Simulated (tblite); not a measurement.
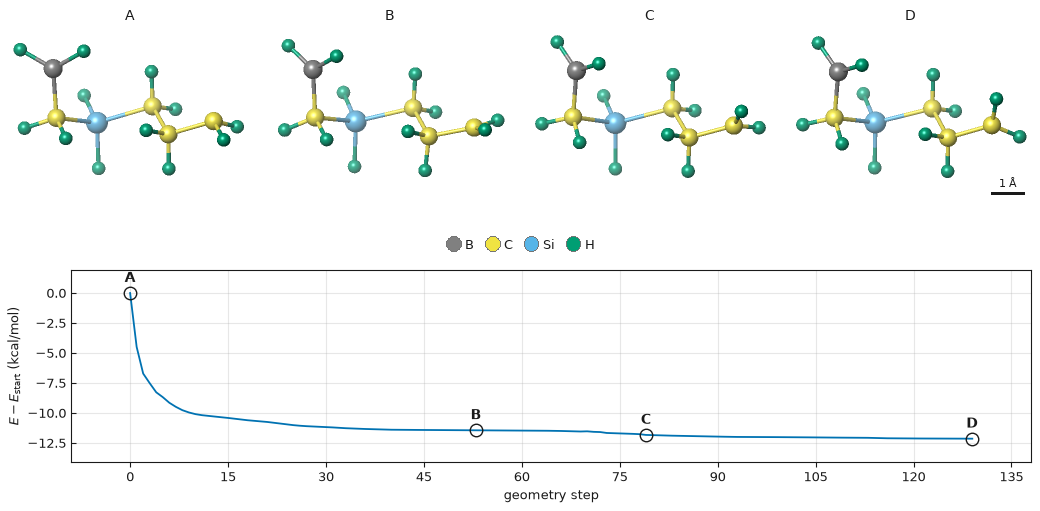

Frames of a relaxation of C4H12BSi (multiplicity 2), marked on the history of the run. Style: ball-and-stick. Shown from a free direction.

Theory: GFN2-xTB geometry optimisation, gas phase (tblite). 

**Describe the path.**

After 129 geometry steps the energy has fallen by 12.1 kcal/mol. An H atom moves most after the best rigid fit: 1.30 Å. Largest moves by element: H 1.30 Å, B 0.24 Å, C 0.14 Å, Si 0.06 Å. Near-neighbour distances that change, for instance: C–C 1.521 → 1.468 Å, B–C 1.594 → 1.546 Å, C–Si 1.875 → 1.921 Å, C–C 1.513 → 1.552 Å. Bond angles that change, for instance: C–C–H 110.1° → 120.4°, C–C–H 110.5° → 120.3°, H–C–H 109.7° → 117.9°. Among other motions, groups turn about B–C by about 30°. From step 0 to 53: an H atom moves most (0.48 Å), energy −11.4 kcal/mol. From step 53 to 79: an H atom moves most (0.58 Å), energy −0.39 kcal/mol. From step 79 to 129: an H atom moves most (0.46 Å), energy −0.31 kcal/mol.

Run time: the GFN2-xTB geometry optimisation behind this (18 atoms in its input) took 0.71 s on one thread of Arm Neoverse V2, with a peak memory of 0.18 GiB. The host was shared, so the time is rough.
